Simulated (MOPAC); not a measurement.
Geometry relaxation of TiH₃O₃F (part 1 of 4)

The run: geometry relaxation of TiH₃O₃F. Method and program: PM7-HH, closed shell, dispersion built in, in an applied electric field, COSMO solvent (MOPAC 23.2.5).

The run did not end well. The geometry comes from this level: GFN2-xTB.

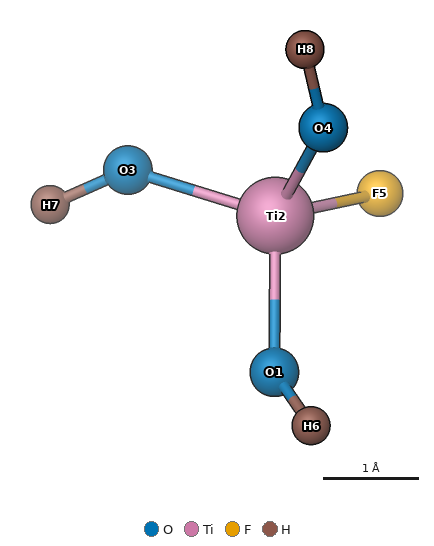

Figure 1. The input geometry (ball-and-stick view, seen at a tilt; atoms are numbered from 1 in the order of the input). Sticks mark near contacts.

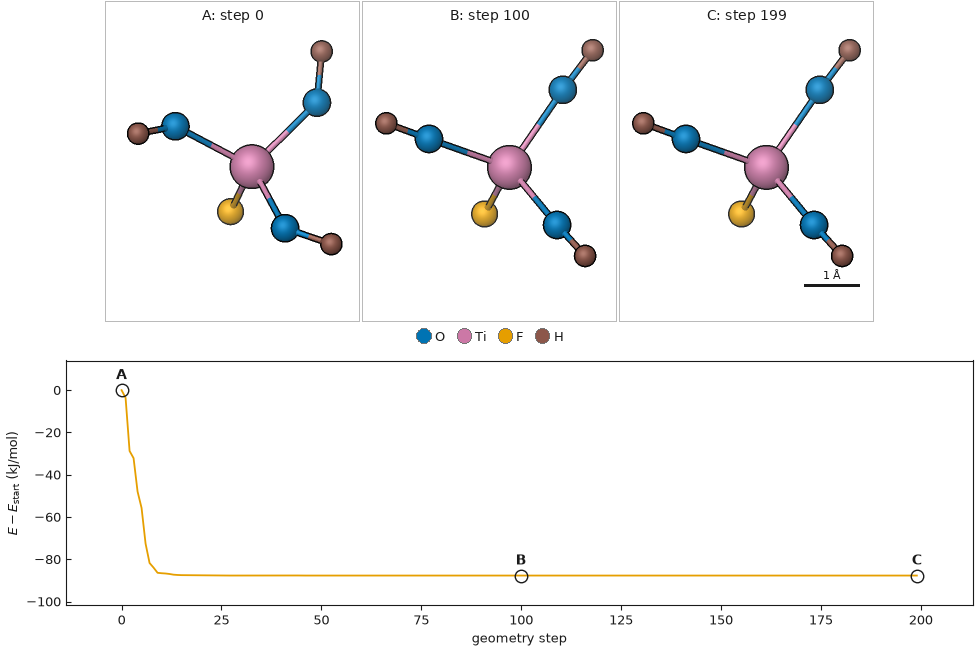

Figure 2. Frames of the relaxation (ball-and-stick view, seen at a tilt) above the curves, on which the letters mark them (steps are counted from 0).

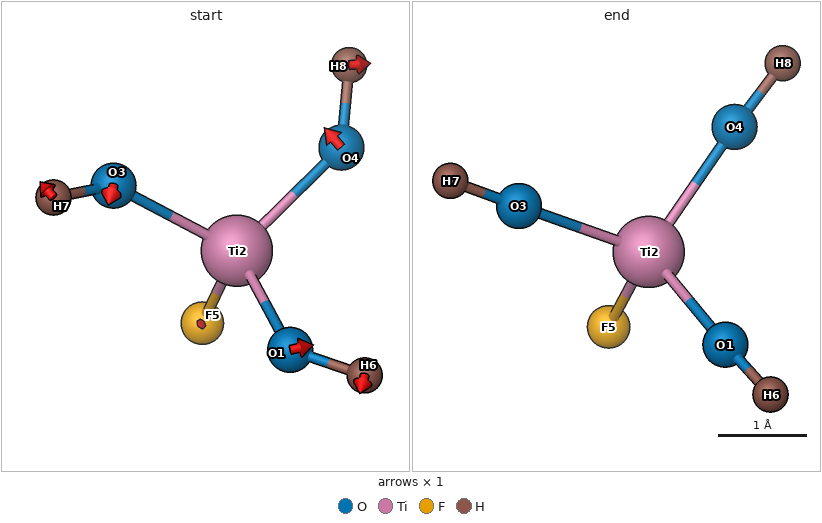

Figure 3. Before (left) and after (right) the relaxation, at one scale (ball-and-stick view, seen at a tilt). The red arrows give the displacements, at true length. The relaxation stopped without meeting its thresholds, so the last structure isn't shown to be converged. O4 moves most after the best rigid fit: 0.31 Å. Largest moves by element: O 0.31 Å, H 0.27 Å, F 0.08 Å, Ti 0.05 Å. Distances before and after: Ti2–O3 1.713 → 1.786 Å, O1–Ti2 1.716 → 1.773 Å, Ti2–O4 1.714 → 1.761 Å, Ti2–F5 1.732 → 1.762 Å. Among the angles that change: Ti2–O1–H6 138.1° → 175.0°, Ti2–O3–H7 141.0° → 177.1°, Ti2–O4–H8 140.5° → 175.2°. Over 199 geometry steps the energy falls by 87.7 kJ/mol. The largest force component goes from 1.8 to 0.024 eV/Å. (Atoms are counted from 1 in the order of the input.)

The input and output of the run follow.

Input (mol.mop)
```
EPS=999 RSOLV=0.5 CYCLES=200 GEO-OK NSPA=92 FIELD=(0.1,0,0.2) PM7-HH AUX(PRECISION=6) T=10M THREADS=1
PM7-HH optimise

O  -0.71128 1  1.33112 1  0.63959 1
Ti  0.10185 1  0.13400 1 -0.28307 1
O   1.48062 1 -0.42388 1  0.56718 1
O  -0.96668 1 -1.16836 1 -0.60038 1
F   0.60550 1  0.83125 1 -1.78587 1
H  -1.61488 1  1.58752 1  0.83929 1
H   2.07744 1 -0.16395 1  1.27235 1
H  -0.97257 1 -2.12771 1 -0.64910 1
```

File mol.xyz
```
8
PM7-HH optimise
O     -0.711280     1.331120     0.639590
Ti     0.101850     0.134000    -0.283070
O      1.480620    -0.423880     0.567180
O     -0.966680    -1.168360    -0.600380
F      0.605500     0.831250    -1.785870
H     -1.614880     1.587520     0.839290
H      2.077440    -0.163950     1.272350
H     -0.972570    -2.127710    -0.649100
```

Launched with:
```bash
obabel mol.xyz -omop -xk "EPS=999 RSOLV=0.5 CYCLES=200 GEO-OK NSPA=92 FIELD=(0.1,0,0.2) PM7-HH AUX(PRECISION=6) T=10M THREADS=1" -O mol.mop
mopac mol.mop
```

Output
```
MOPAC v23.2.5
PM7-HH CALCULATION RESULTS

 *  PM7        - The PM7 Hamiltonian to be used
 *  GEO-OK     - OVERRIDE INTERATOMIC DISTANCE AND OTHER SAFETY CHECKS
 *  FIELD      - AN EXTERNAL ELECTRIC FIELD IS TO BE USED
 *  EPS=999    - USE COSMO IMPLICIT SOLVATION MODEL
 *  RSOLV=  0.500
 *  NSPA=   92
 *  THREADS=1  - MULTI-THREADING NOT USED
 *  CYCLES=    - DO A MAXIMUM OF 200 STEPS
 *  AUX        - OUTPUT AUXILIARY INFORMATION
EPS=999 RSOLV=0.5 CYCLES=200 GEO-OK NSPA=92 FIELD=(0.1,0,0.2) PM7-HH AUX(PRECISION=6) T=10M THREADS=1
 PM7-HH optimise

   ATOM   CHEMICAL          X               Y               Z
  NUMBER   SYMBOL      (ANGSTROMS)     (ANGSTROMS)     (ANGSTROMS)

     1       O         -0.71128000  *   1.33112000  *   0.63959000  *
     2      Ti          0.10185000  *   0.13400000  *  -0.28307000  *
     3       O          1.48062000  *  -0.42388000  *   0.56718000  *
     4       O         -0.96668000  *  -1.16836000  *  -0.60038000  *
     5       F          0.60550000  *   0.83125000  *  -1.78587000  *
     6       H         -1.61488000  *   1.58752000  *   0.83929000  *
     7       H          2.07744000  *  -0.16395000  *   1.27235000  *
     8       H         -0.97257000  *  -2.12771000  *  -0.64910000  *

          CARTESIAN COORDINATES

    NO.       ATOM           X           Y           Z

     1         O         -0.7113      1.3311      0.6396
     2        Ti          0.1018      0.1340     -0.2831
     3         O          1.4806     -0.4239      0.5672
     4         O         -0.9667     -1.1684     -0.6004
     5         F          0.6055      0.8313     -1.7859
     6         H         -1.6149      1.5875      0.8393
     7         H          2.0774     -0.1640      1.2724
     8         H         -0.9726     -2.1277     -0.6491

           Empirical Formula: H3 O3 Ti F  =     8 atoms

      MOLECULAR POINT GROUP   :   C1

      RHF CALCULATION, NO. OF DOUBLY OCCUPIED LEVELS = 16

          Geometry optimization using EF

          THE ELECTRIC FIELD IS   0.10000   0.00000   0.20000 VOLTS/ANGSTROM

          DIAGONAL MATRIX USED AS START HESSIAN

 CYCLE:     1 TIME:   0.016 TIME LEFT: 10.00M  GRAD.:    97.651 HEAT: -320.9440
 CYCLE:     2 TIME:   0.000 TIME LEFT: 10.00M  GRAD.:   131.337 HEAT: -321.8146
 CYCLE:     3 TIME:   0.008 TIME LEFT: 10.00M  GRAD.:    65.327 HEAT: -327.8197
 CYCLE:     4 TIME:   0.008 TIME LEFT: 10.00M  GRAD.:    95.838 HEAT: -328.6303
 CYCLE:     5 TIME:   0.008 TIME LEFT: 10.00M  GRAD.:    50.371 HEAT: -332.4089
 CYCLE:     6 TIME:   0.008 TIME LEFT: 10.00M  GRAD.:    53.272 HEAT: -334.2603
 CYCLE:     7 TIME:   0.008 TIME LEFT: 10.00M  GRAD.:    31.416 HEAT: -338.2880
 CYCLE:     8 TIME:   0.008 TIME LEFT: 10.00M  GRAD.:    32.094 HEAT: -340.4851
 CYCLE:     9 TIME:   0.000 TIME LEFT: 10.00M  GRAD.:    33.925 HEAT: -341.0071
 CYCLE:    10 TIME:   0.008 TIME LEFT: 10.00M  GRAD.:     9.135 HEAT: -341.5925
[... 180 lines of further cycles ...]
 CYCLE:   191 TIME:   0.000 TIME LEFT:  9.98M  GRAD.:     1.048 HEAT: -341.9034
 CYCLE:   192 TIME:   0.008 TIME LEFT:  9.98M  GRAD.:     1.049 HEAT: -341.9033
 CYCLE:   193 TIME:   0.008 TIME LEFT:  9.98M  GRAD.:     1.047 HEAT: -341.9034
 CYCLE:   194 TIME:   0.008 TIME LEFT:  9.98M  GRAD.:     1.101 HEAT: -341.9040
 CYCLE:   195 TIME:   0.008 TIME LEFT:  9.98M  GRAD.:     3.075 HEAT: -341.8949
 CYCLE:   196 TIME:   0.008 TIME LEFT:  9.98M  GRAD.:     1.049 HEAT: -341.9030
 CYCLE:   197 TIME:   0.000 TIME LEFT:  9.98M  GRAD.:     1.048 HEAT: -341.9033
 CYCLE:   198 TIME:   0.008 TIME LEFT:  9.98M  GRAD.:     1.048 HEAT: -341.9034
 CYCLE:   199 TIME:   0.008 TIME LEFT:  9.98M  GRAD.:     1.048 HEAT: -341.9034
 CYCLE:   200 TIME:   0.008 TIME LEFT:  9.98M  GRAD.:     1.048 HEAT: -341.9033

          EXCESS NUMBER OF OPTIMIZATION CYCLES

          CURRENT VALUE OF GRADIENT NORM =    1.052602

          CURRENT VALUE OF GEOMETRY

 EPS=999 RSOLV=0.5 CYCLES=200 GEO-OK NSPA=92 FIELD=(0.1,0,0.2) PM7-HH AUX(PRECISION=6) T=10M THREADS=1
 PM7-HH optimise

  O    -0.86277468 +1   1.29693600 +1   0.62311283 +1
 Ti     0.09130700 +1   0.14224295 +1  -0.32583846 +1
  O     1.50870066 +1  -0.30113022 +1   0.66613533 +1
  O    -0.87251985 +1  -1.31268650 +1  -0.55940775 +1
  F     0.66026734 +1   0.86835888 +1  -1.82725187 +1
  H    -1.41432864 +1   1.91106320 +1   1.05872367 +1
  H     2.26278839 +1  -0.54954499 +1   1.14197367 +1
  H    -1.40701245 +1  -2.06143253 +1  -0.75550972 +1

 *                                                                            *
 *     Error and normal termination messages reported in this calculation     *
 *                                                                            *
 * EXCESS NUMBER OF OPTIMIZATION CYCLES                                       *
 * JOB ENDED NORMALLY                                                         *
 *                                                                            *

 TOTAL JOB TIME:             1.41 SECONDS

 == MOPAC DONE ==
```

Trajectory as extended XYZ (Å, eV, eV/Å), 95 of the 200 frames kept, from step=0 to step=199
```
8
Properties=species:S:1:pos:R:3:forces:R:3 step=0 energy=-13.91745
O    -0.7113    1.3311    0.6396   -1.5860   0.8546   0.7910
Ti    0.1018    0.1340   -0.2831    0.1158   0.5138  -1.7106
O     1.4806   -0.4239    0.5672    1.6803   0.1275   1.6671
O    -0.9667   -1.1684   -0.6004   -0.1557  -1.7770  -0.0004
F     0.6055    0.8313   -1.7859    0.2647   0.2992  -0.5528
H    -1.6149    1.5875    0.8393    0.1789   0.5722   0.3338
H     2.0774   -0.1640    1.2724    0.2555  -0.5887  -0.2465
H    -0.9726   -2.1277   -0.6491   -0.7534  -0.0014  -0.2816
8
Properties=species:S:1:pos:R:3:forces:R:3 step=2 energy=-14.21561
O    -0.7425    1.3632    0.7215   -0.0830  -0.7049  -0.6083
Ti    0.1024    0.1550   -0.3189    0.3342   0.3074  -0.9096
O     1.5049   -0.4476    0.6625   -0.4149   0.7474  -0.0757
O    -0.9788   -1.2447   -0.5853    1.0346   0.7359   0.2691
F     0.6238    0.8642   -1.9274   -0.2740  -0.4538   1.1893
H    -1.6111    1.6439    0.9264   -0.1944   0.5691   0.3932
H     2.1085   -0.2101    1.3362    0.3169  -0.4023   0.0020
H    -1.0146   -2.1546   -0.7048   -0.7193  -0.7987  -0.2601
8
Properties=species:S:1:pos:R:3:forces:R:3 step=4 energy=-14.41462
O    -0.7502    1.3342    0.6710   -1.3018   0.1720   0.2447
Ti    0.1076    0.1619   -0.3309   -0.0387  -0.1449  -0.5039
O     1.4900   -0.4228    0.6484   -0.1032   0.5134   0.0976
O    -0.9611   -1.2335   -0.5602    0.6554  -0.6733  -0.0657
F     0.6235    0.8528   -1.8733    0.0394  -0.0349   0.1957
H    -1.5998    1.6898    0.9996    0.8427   0.0666  -0.0896
H     2.1215   -0.2600    1.3028    0.4141  -0.3521   0.1312
H    -1.0541   -2.1768   -0.7393   -0.5078   0.4532  -0.0101
8
Properties=species:S:1:pos:R:3:forces:R:3 step=6 energy=-14.66956
O    -0.8106    1.3363    0.6764   -0.0480  -0.5405  -0.3740
Ti    0.1038    0.1626   -0.3461   -0.4810   0.3405   0.1975
O     1.4784   -0.3757    0.6574   -0.0884   0.3760   0.0519
O    -0.9143   -1.2762   -0.5403    0.6047   0.1723  -0.0785
F     0.6478    0.8477   -1.8833   -0.0050  -0.0377   0.2254
H    -1.5167    1.7897    1.0971    0.2260   0.1125  -0.0361
H     2.1700   -0.4067    1.2646    0.2484  -0.2438   0.0441
H    -1.1647   -2.1390   -0.7873   -0.4567  -0.1792  -0.0303
8
Properties=species:S:1:pos:R:3:forces:R:3 step=8 energy=-14.78746
O    -0.8561    1.3078    0.6578   -0.0124  -0.0940  -0.0554
Ti    0.0789    0.1724   -0.3357    0.2735   0.2571   0.0556
O     1.4774   -0.3213    0.6604    0.2757   0.0130   0.2274
O    -0.8504   -1.2860   -0.5422   -0.4456  -0.9654  -0.3970
F     0.6664    0.8267   -1.8688   -0.0089   0.0327   0.1346
H    -1.4183    1.8760    1.1334   -0.0246   0.0854  -0.0003
H     2.2178   -0.5613    1.1819   -0.2320   0.0588  -0.2075
H    -1.2892   -2.1110   -0.8060    0.1743   0.6125   0.2427
8
Properties=species:S:1:pos:R:3:forces:R:3 step=11 energy=-14.81626
O    -0.8672    1.3090    0.6521    0.0563  -0.0792  -0.0527
Ti    0.0790    0.1704   -0.3271   -0.0053  -0.0075   0.0137
O     1.4853   -0.3026    0.6654   -0.0082   0.0062  -0.0057
O    -0.8457   -1.3080   -0.5686    0.0017   0.0270  -0.0061
F     0.6666    0.8249   -1.8538    0.0142   0.0656   0.0475
H    -1.3951    1.9112    1.1286   -0.0403   0.0228  -0.0242
H     2.2249   -0.5907    1.1357    0.0690  -0.0012   0.0498
H    -1.3269   -2.0866   -0.7706   -0.0875  -0.0338  -0.0223
8
Properties=species:S:1:pos:R:3:forces:R:3 step=13 energy=-14.82203
O    -0.8649    1.3035    0.6381    0.0216  -0.0041  -0.0267
Ti    0.0815    0.1564   -0.3254    0.0264  -0.0370  -0.0258
O     1.4965   -0.2961    0.6672   -0.1070  -0.0087  -0.0651
O    -0.8537   -1.3161   -0.5647   -0.0436  -0.0215  -0.0210
F     0.6623    0.8494   -1.8385    0.0159   0.0318   0.0384
H    -1.3899    1.9313    1.0848   -0.0447   0.0024   0.0057
H     2.2343   -0.5960    1.1274    0.1331  -0.0108   0.0961
H    -1.3616   -2.0839   -0.7643   -0.0017   0.0480  -0.0017
8
Properties=species:S:1:pos:R:3:forces:R:3 step=15 energy=-14.82428
O    -0.8547    1.3026    0.6224   -0.0389   0.0105  -0.0158
Ti    0.0876    0.1401   -0.3279    0.0118   0.0201   0.0049
O     1.5048   -0.2998    0.6648   -0.0189  -0.0466   0.0259
O    -0.8702   -1.3205   -0.5538    0.0319   0.0131  -0.0413
F     0.6548    0.8798   -1.8235    0.0279  -0.0044   0.0101
H    -1.4020    1.9324    1.0421    0.0036  -0.0207   0.0126
H     2.2435   -0.5791    1.1469    0.0211   0.0205   0.0038
H    -1.3768   -2.0849   -0.7598   -0.0384   0.0076  -0.0001
8
Properties=species:S:1:pos:R:3:forces:R:3 step=17 energy=-14.82491
O    -0.8604    1.3063    0.6226   -0.0073  -0.0159   0.0101
Ti    0.0872    0.1465   -0.3263    0.0203  -0.0118   0.0109
O     1.5018   -0.3061    0.6664   -0.0106  -0.0086   0.0133
O    -0.8622   -1.3182   -0.5594   -0.0078   0.0052  -0.0189
F     0.6548    0.8699   -1.8291    0.0317   0.0118   0.0109
H    -1.4005    1.9252    1.0665   -0.0072  -0.0119  -0.0154
H     2.2472   -0.5756    1.1446   -0.0015   0.0120   0.0015
H    -1.3763   -2.0814   -0.7540   -0.0176   0.0193  -0.0123
8
Properties=species:S:1:pos:R:3:forces:R:3 step=19 energy=-14.82547
O    -0.8588    1.3036    0.6153   -0.0081  -0.0130   0.0053
Ti    0.0911    0.1393   -0.3260    0.0068   0.0063  -0.0042
O     1.5063   -0.3074    0.6673   -0.0142  -0.0068   0.0163
O    -0.8679   -1.3195   -0.5568   -0.0042   0.0091  -0.0192
F     0.6512    0.8823   -1.8226    0.0331  -0.0070   0.0094
H    -1.4038    1.9273    1.0453   -0.0093  -0.0075   0.0036
H     2.2550   -0.5657    1.1463    0.0017   0.0039   0.0026
H    -1.3933   -2.0758   -0.7490   -0.0058   0.0150  -0.0137
8
Properties=species:S:1:pos:R:3:forces:R:3 step=21 energy=-14.82562
O    -0.8618    1.2999    0.6219   -0.0018  -0.0010   0.0029
Ti    0.0921    0.1449   -0.3261    0.0039  -0.0158  -0.0049
O     1.5030   -0.3090    0.6696    0.0084   0.0146   0.0073
O    -0.8656   -1.3139   -0.5590   -0.0121   0.0077  -0.0198
F     0.6535    0.8707   -1.8305    0.0312   0.0076   0.0187
H    -1.4070    1.9180    1.0592   -0.0136  -0.0008   0.0005
H     2.2582   -0.5551    1.1446   -0.0057  -0.0104   0.0105
H    -1.3940   -2.0669   -0.7533   -0.0103  -0.0019  -0.0152
8
Properties=species:S:1:pos:R:3:forces:R:3 step=23 energy=-14.82621
O    -0.8606    1.2980    0.6213   -0.0018  -0.0005  -0.0128
Ti    0.0927    0.1409   -0.3263   -0.0079   0.0158   0.0107
O     1.5064   -0.3042    0.6692    0.0024  -0.0097   0.0128
O    -0.8700   -1.3147   -0.5583   -0.0049   0.0028  -0.0286
F     0.6538    0.8739   -1.8273    0.0306   0.0034   0.0135
H    -1.4082    1.9204    1.0501   -0.0063  -0.0101   0.0052
H     2.2601   -0.5544    1.1450   -0.0058  -0.0026   0.0059
H    -1.4017   -2.0647   -0.7564   -0.0063   0.0010  -0.0067
8
Properties=species:S:1:pos:R:3:forces:R:3 step=25 energy=-14.82622
O    -0.8624    1.2969    0.6242   -0.0093   0.0035   0.0027
Ti    0.0921    0.1427   -0.3241    0.0086  -0.0069  -0.0060
O     1.5095   -0.3002    0.6682   -0.0163  -0.0106   0.0120
O    -0.8718   -1.3114   -0.5632   -0.0002   0.0112  -0.0155
F     0.6568    0.8641   -1.8293    0.0270   0.0154   0.0155
H    -1.4124    1.9113    1.0614   -0.0044  -0.0021  -0.0037
H     2.2633   -0.5464    1.1456   -0.0044  -0.0064   0.0032
H    -1.4081   -2.0579   -0.7618   -0.0011  -0.0040  -0.0081
8
Properties=species:S:1:pos:R:3:forces:R:3 step=28 energy=-14.82629
O    -0.8616    1.2978    0.6226   -0.0060  -0.0052  -0.0037
Ti    0.0920    0.1415   -0.3251   -0.0002   0.0057   0.0013
O     1.5090   -0.3012    0.6674   -0.0149  -0.0117   0.0133
O    -0.8723   -1.3129   -0.5607   -0.0012   0.0028  -0.0224
F     0.6572    0.8686   -1.8274    0.0265   0.0099   0.0132
H    -1.4124    1.9131    1.0574   -0.0036  -0.0024  -0.0010
H     2.2621   -0.5493    1.1448   -0.0014  -0.0053   0.0050
H    -1.4061   -2.0618   -0.7589    0.0007   0.0062  -0.0058
```
